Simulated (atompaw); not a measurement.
## Pseudopotential generation for Cu

- system: copper (Cu, Z = 29), core [Ne], reference valence 3s2 3p6 3d10 4s1 4p0, valence charge 19.
- method: PAW (atompaw) potential, PBE, scalar-relativistic, made with atompaw 4.2.0.5

## Key numbers

- outcome: generated
- cutoffs needed: 100 Ry and 160 Ry (the cutoffs, on a coarse ladder, from which the occupation-weighted sum of valence levels, in a spherical-Bessel basis at the reference potential, stays within 10 and 1 mRy of its value at 400 Ry); ghost states and empty shells don't enter this sum
- ghost test: no ghost state below the valence levels in the s, p, d, f channels (spherical-Bessel basis up to 400 Ry, 20 bohr box)
- lowest eigenvalue of the overlap operator S in a Bessel basis (separate test): 0.59 (p channel)
- overlap eigenvalues printed by atompaw (projector basis): 0.263, 0.712, 0.923, 186, 210, 5.26e+03, 1.01e+05
- share of each valence orbital outside the PAW sphere: 3s 1 %, 4s 92 %, 3p 2 %, 4p 99 %, 3d 18 %
- range over which the phases arctan(r u′/u) at the test radius agree within 0.05 rad (a looser test near the poles than one of phase shifts): s: over the whole range computed; p: up to about 2.5 Ry; f: over the whole range computed; d: not judged
- valence energy, all-electron and PAW: −486.6114 and −486.6115 Ry
- hardware: 1 CPU thread, shared host
- wall time: 5.2 s

## Notes

The largest overlap eigenvalue is huge, which shows projectors of very large norm; these can arise where the partial waves of a channel are much alike inside the sphere.

## Input
```
Cu 29
GGA-PBE scalarrelativistic loggrid 1500 logderivrange -10 5 376
4 4 3 0 0 0
4 0 1
4 1 0
0 0 0
c
c
v
v
c
v
v
v
3
1.50 0.78 1.15 1.10
n
n
y
0.8
n
y
0.1
n
modrrkj vanderbiltortho sinc
4 -0.5 vpsmatchnc
1.15
1.50
1.00
1.50
1.50
1.50
1.05
```

The lines that ask for output files, and the closing END, are left off the end of the input.

Launched with:
```bash
atompaw < Cu.input > Cu.log
```

## Log
```
 Completed calculations for Cu (AE)

 Exchange-correlation type: GGA, Perdew-Burke-Ernzerhof

 Radial integration grid is logarithmic
 r0 =   2.8831811E-04 h =   8.3612251E-03   n =      1500 rmax =   8.0000000E+01

 Scalar relativistic calculation

 AEatom converged in  38 iterations
   nz     =  29.00
   delta  =       7.356092834104E-17

 All Electron Orbital energies:
  n  l      occupancy      energy
  1  0      2.0000000E+00 -6.5054903E+02
  2  0      2.0000000E+00 -7.8090464E+01
  3  0      2.0000000E+00 -8.4306053E+00
  4  0      1.0000000E+00 -3.3883346E-01
  2  1      6.0000000E+00 -6.7396579E+01
  3  1      6.0000000E+00 -5.3024977E+00
  4  1      0.0000000E+00 -5.1232740E-02
  3  2      1.0000000E+01 -3.7034877E-01

 Total energy
   Total                    :    -3309.69835494030485

 ---
 Completed calculations for Cu (SC)

 Exchange-correlation type: GGA, Perdew-Burke-Ernzerhof

 Radial integration grid is logarithmic
 r0 =   2.8831811E-04 h =   8.3612251E-03   n =      1500 rmax =   8.0000000E+01

 Scalar relativistic calculation

 SCatom converged in   1 iterations
   nz     =  29.00
   delta  =       6.677647682876E-17

 Valence Electron Orbital energies:
  n  l      occupancy      energy
   3  0      2.0000000E+00 -8.4306053E+00
   4  0      1.0000000E+00 -3.3883346E-01
   3  1      6.0000000E+00 -5.3024977E+00
   4  1      0.0000000E+00 -5.1232740E-02
   3  2      1.0000000E+01 -3.7034877E-01

 Total energy
   Total                    :    -3309.69835494210020
   Valence                  :     -486.61144221567326

 PAW parameters:
       lmax =            3
         rc =    1.5072051654340812
        irc =         1025
   rc_shape =   0.78498202912300041
    rc_vloc =    1.1533135702163577
    rc_core =    1.1060801473847910
   Vloc: VPS match (norm-conservation) with l= 4;e=  -5.0000E-01
   Projector type: modified RKKJ projectors + Vanderbilt ortho.
   Sinc^2 compensation charge shape zeroed at   7.8498E-01

 Number of basis functions     7
 No.   n  nodes  l      Energy         Cp coeff         Occ
  1    3    2    0   -0.8430605E+01 -0.2526473E+00  0.2000000E+01
  2    4    3    0   -0.3388335E+00 -0.1050965E+02  0.1000000E+01
  3    3    1    1   -0.5302498E+01 -0.3204559E+00  0.6000000E+01
  4    4    2    1   -0.5123274E-01 -0.6493437E+02  0.0000000E+00
  5    3    0    2   -0.3703488E+00  0.8896173E+01  0.1000000E+02
  6  999    1    2    0.8000000E+00  0.1176599E+00  0.0000000E+00
  7  999    0    3    0.1000000E+00  0.5520028E+02  0.0000000E+00

 Eigenvalues of overlap operator (in the basis of projectors):
    1        2.63257525E-01
    2        7.12186999E-01
    3        9.23216255E-01
    4        1.85691168E+02
    5        2.10483163E+02
    6        5.26270718E+03
    7        1.01251385E+05

 Orbital leakage outside PAW augmentation regions
   orb  is_core?  %out_of_sphere
   1 0    T           0.00
   2 0    T           0.00
   3 0    F           1.08
   4 0    F          92.22
   2 1    T           0.00
   3 1    F           2.38
   4 1    F          98.62
   3 2    F          18.31

 Summary of PAW energies
   Total valence energy     :   -486.61150705866658
   Smooth energy            :    204.18545983110425
   One center               :   -690.79696688977083
   Smooth kinetic           :     90.86733172982193
   Vloc energy              :    -11.30959865186860
   Smooth exch-corr         :    -20.85273883645533
   One-center xc            :   -114.21449532394536
```

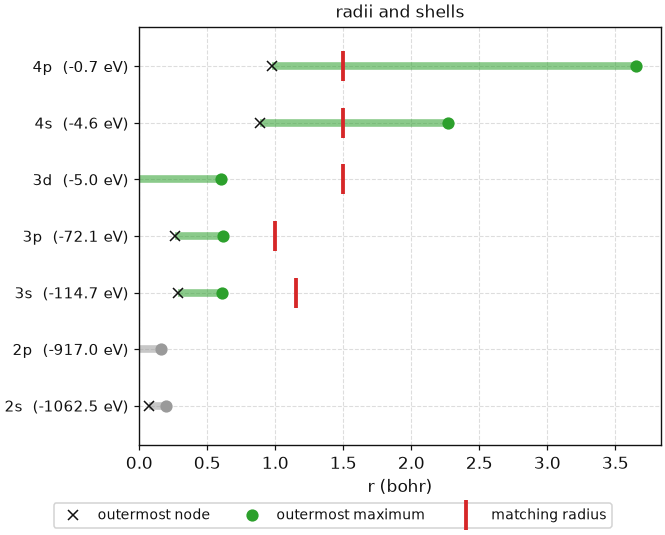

*Outer shells of the all-electron reference atom: each bar runs from the outermost node (or the nucleus) to the outermost maximum of u(r); the tick is the radius chosen for the pseudo-wave. Shells without a tick have no pseudo-wave of their own. Levels, nodes and maxima are from ld1.x, scalar-relativistic.*

- Radii against the shells: 3s: 1.15 bohr, outside the maximum; 3p: 1.00 bohr, outside the maximum; 3d: 1.50 bohr, outside the maximum; 4s: 1.50 bohr, between node and maximum; 4p: 1.50 bohr, between node and maximum.

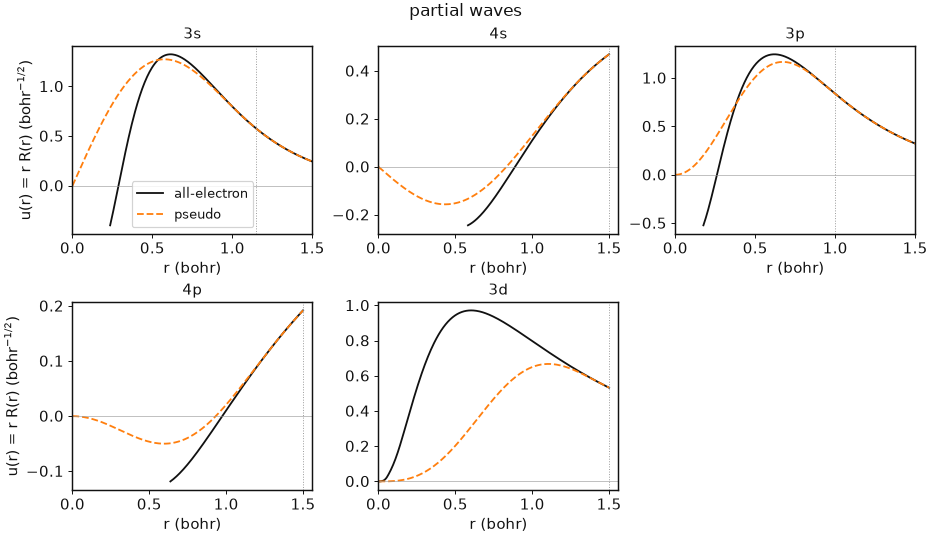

*Partial waves u(r) = r R(r), all-electron (solid) and pseudo (dashed). Dotted lines mark the matching radii. The innermost oscillations of some all-electron curves aren't drawn.*

Pseudo-waves: 3s has no node; 4s has a node at about 0.8 bohr; 3p has no node; 4p has a node at about 0.9 bohr; 3d has no node. A node in 4s and 4p is allowed, since a lower shell of the same l is also in the valence.

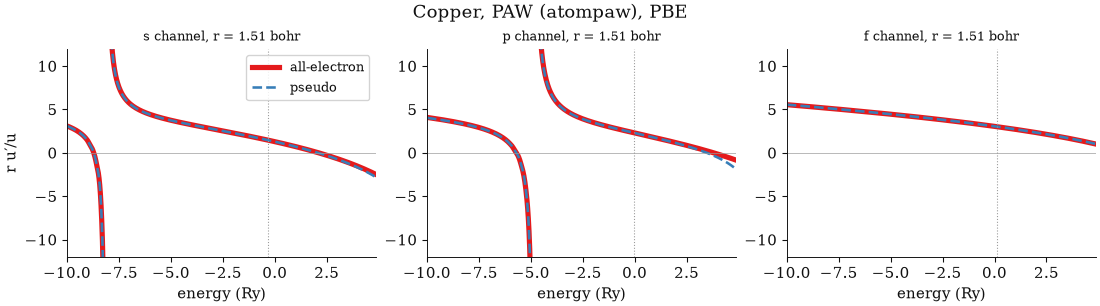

*Logarithmic derivatives r u′/u at the test radius against energy, all-electron atom (solid) and pseudo-atom (dashed). Here u = r R(r). The dotted line marks the reference energy of the channel. Not drawn: d: not judged.*

- Poles, where the radial function vanishes at the test radius: s: all-electron at -8.1 Ry, pseudo at -8.1 Ry; p: all-electron at -4.8 Ry, pseudo at -4.8 Ry; f: all-electron at no energy in the range, pseudo at no energy in the range.
- Zeros of the logarithmic derivative: s: all-electron -8.7 and 2.1 Ry, pseudo -8.7 and 2.1 Ry; p: all-electron -5.7 and 3.8 Ry, pseudo -5.7 and 3.5 Ry; f: all-electron nowhere, pseudo nowhere.

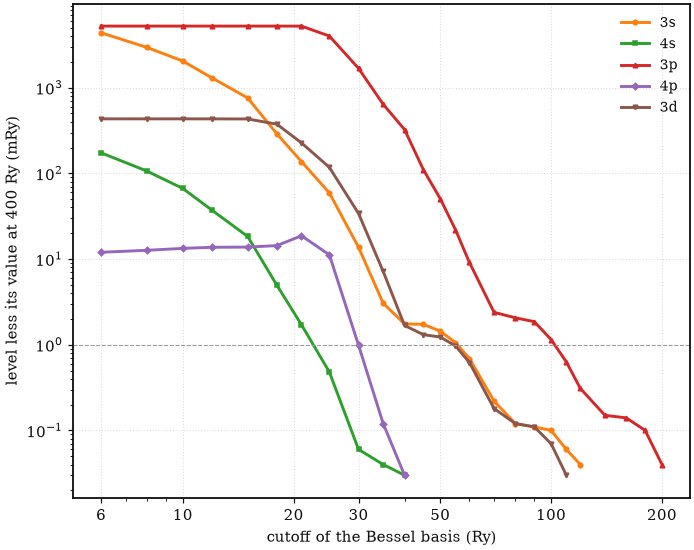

*The pseudo-atom Hamiltonian at the reference potential is diagonalised in spherical Bessel functions (20 bohr box) up to the cutoff. Curves: distance of each valence level from its value at 400 Ry.*

- Cutoffs from which each level stays within 1 mRy: 3s: 60 Ry; 4s: 25 Ry; 3p: 110 Ry; 4p: 30 Ry; 3d: 55 Ry.
- Cutoffs for 10 and 1 mRy in the occupation-weighted sum of levels: 100 Ry and 160 Ry, on the ladder of cutoffs that was run.
- Hardest occupied shell: 3p: its level needs 110 Ry to come within 1 mRy, against 60 Ry for 3s.
